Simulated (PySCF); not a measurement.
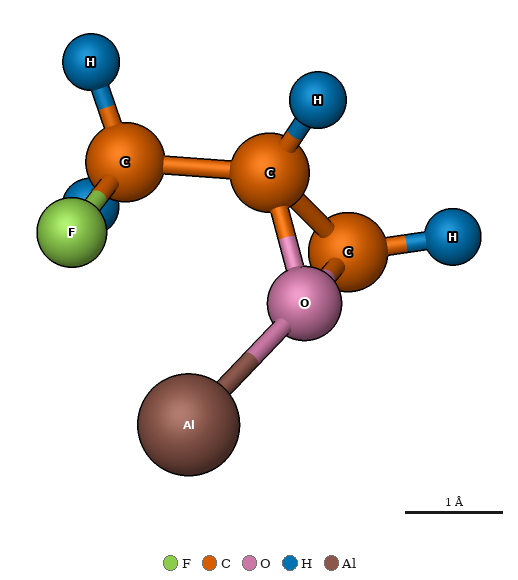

**Figure 1.** The structure as given in the input (ball-and-stick view, seen at a tilt). Sticks mark near contacts. Bond lengths as drawn: Al–O 2.07 Å, C–C 1.47 to 1.50 Å, C–F 1.41 Å, C–H 1.09 to 1.10 Å and C–O 1.45 Å.

# NMR shielding calculation of C$_{3}$H$_{5}$AlFO (charge +1)

C$_{3}$H$_{5}$AlFO, charge +1, computed with GIAO PBE0/pcSseg-1 NMR shielding, non-relativistic, gas phase (PySCF 2.14.0).

The geometry comes from this level: PBE0-D3(BJ)/def2-SVP. Figures and captions count atoms from 1; the log counts them from 0 in places.

### What the program printed
```
coarse grid: 10160 points
cycle   1  E = -533.9618845210  dE =  9.402e-01  |g| = 5.688e-01  |ddm| = 2.769e+00
cycle   2  E = -533.8884372135  dE =  7.345e-02  |g| = 8.845e-01  |ddm| = 8.754e-01
cycle   3  E = -534.0177058415  dE = -1.293e-01  |g| = 8.584e-02  |ddm| = 4.869e-01
cycle   4  E = -534.0188680932  dE = -1.162e-03  |g| = 3.860e-02  |ddm| = 8.189e-02
cycle   5  E = -534.0190966746  dE = -2.286e-04  |g| = 1.168e-02  |ddm| = 2.455e-02
cycle   6  E = -534.0191173617  dE = -2.069e-05  |g| = 1.418e-03  |ddm| = 7.828e-03
cycle   7  E = -534.0191177292  dE = -3.676e-07  |g| = 5.954e-04  |ddm| = 1.709e-03
final grid: 95192 points
cycle   8  E = -534.0720874355  dE = -2.364e-05  |g| = 1.216e-02  |ddm| = 2.233e-02
cycle   9  E = -534.0720400098  dE =  4.743e-05  |g| = 2.053e-02  |ddm| = 1.635e-02
cycle  10  E = -534.0721136636  dE = -7.365e-05  |g| = 1.350e-03  |ddm| = 1.076e-02
cycle  11  E = -534.0721140606  dE = -3.970e-07  |g| = 2.864e-04  |ddm| = 1.062e-03
cycle  12  E = -534.0721140719  dE = -1.126e-08  |g| = 1.333e-04  |ddm| = 2.307e-04
cycle  13  E = -534.0721140744  dE = -2.531e-09  |g| = 2.449e-05  |ddm| = 8.018e-05
cycle  14  E = -534.0721140746  dE = -1.130e-10  |g| = 3.705e-06  |ddm| = 2.215e-05
```

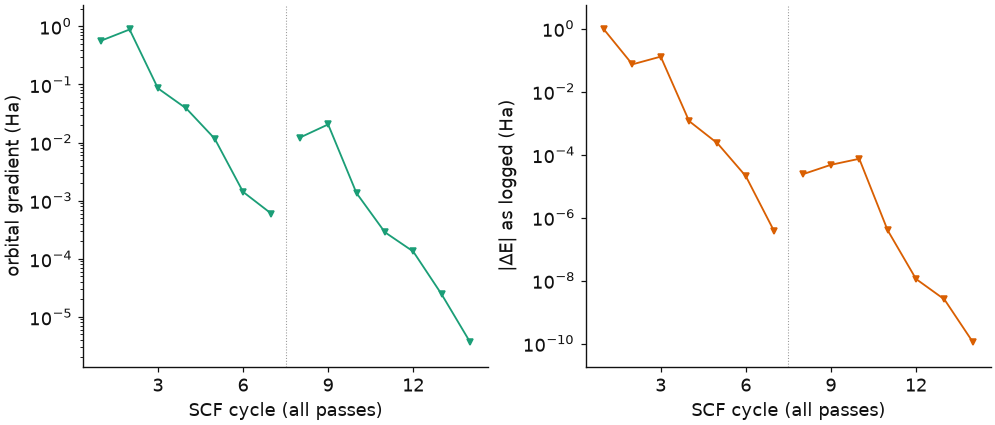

**Figure 2.** Convergence of the self-consistent field: orbital gradient and size of the energy change against the SCF cycle. The dotted line marks the change from a coarse to the final integration grid. The first 7 cycles use a coarse grid, the final grid takes over at cycle 8, and the field converges after 14 cycles in all.

```
converged SCF energy = -534.0721140746

GIAO shielding tensors (ppm)
atom      isotropic    diamagn.    paramagn.     s11        s22        s33       span
  0 F      357.393     472.961    -115.568    279.747    326.164    466.268    186.521
  1 C       96.675     243.019    -146.343     63.421     78.647    147.959     84.538
  2 C      125.925     252.059    -126.134     69.144    146.999    161.632     92.488
  3 C      117.365     250.648    -133.283     71.608    136.103    144.383     72.776
  4 O      286.439     401.520    -115.081    168.380    295.957    394.981    226.601
  5 H       25.552      26.603      -1.052     21.787     24.564     30.304      8.517
  6 H       26.777      27.636      -0.860     21.960     26.463     31.908      9.948
  7 H       26.963      29.370      -2.407     21.112     24.491     35.286     14.174
  8 H       27.049      28.562      -1.513     22.506     25.618     33.023     10.517
  9 H       26.817      27.660      -0.843     22.194     23.521     34.737     12.543
 10 Al     676.663     787.452    -110.789    624.131    640.375    765.482    141.351
```

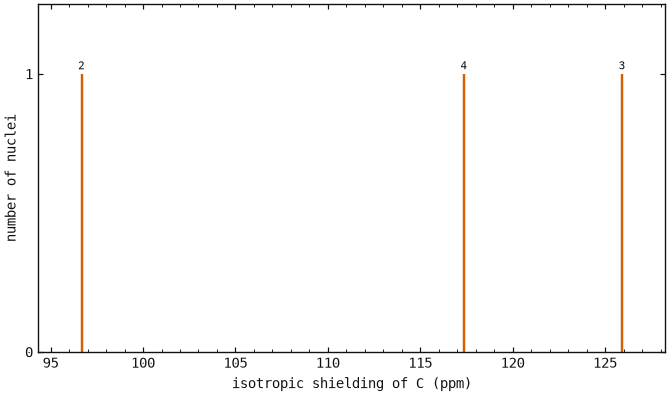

**Figure 3.** Isotropic shieldings of the carbon nuclei in this fixed geometry, labelled by atom number; shielding grows to the right, so chemical shift grows to the left. The least shielded is C2 (96.7 ppm), the most shielded C3 (125.9 ppm).

The run was set up as follows.

### Input file
```
{"job": {"kind": "nmr", "xc": "PBE0", "basis": "pcSseg-1", "pop": false}, "charge": 1, "multiplicity": 1}
F      1.853238     0.427493    -1.088425
C      1.420436     0.246472     0.237079
C     -0.083003     0.271049     0.182197
C     -0.878229    -0.944837     0.370880
O     -0.550623    -0.484854    -0.961004
H      1.831420     1.064236     0.843188
H      1.819418    -0.718163     0.581728
H     -0.580138     1.243308     0.275286
H     -0.382337    -1.876843     0.660522
H     -1.942540    -0.860008     0.608831
Al     0.486829    -0.648670    -2.748467
```

The first line tells a small driver script what to run in PySCF; the rest is the geometry in Å.

Launched with:
```bash
OMP_NUM_THREADS=1 python <driver script> task.json out
```

### Results in brief

- outcome: converged
- total energy: −534.072114 hartree
- HOMO: −11.98 eV
- LUMO: −6.12 eV
- isotropic shielding, F: 357.4 ppm
- isotropic shielding, C: 96.7 to 125.9 ppm
- isotropic shielding, O: 286.4 ppm
- isotropic shielding, H: 25.6 to 27.0 ppm
- isotropic shielding, Al: 676.7 ppm
- hardware: 1 CPU thread, shared host
- wall time: 7.4 s
- peak memory: 0.69 GiB

Hardware: one thread of Arm Neoverse V2. The machine was shared with other jobs.
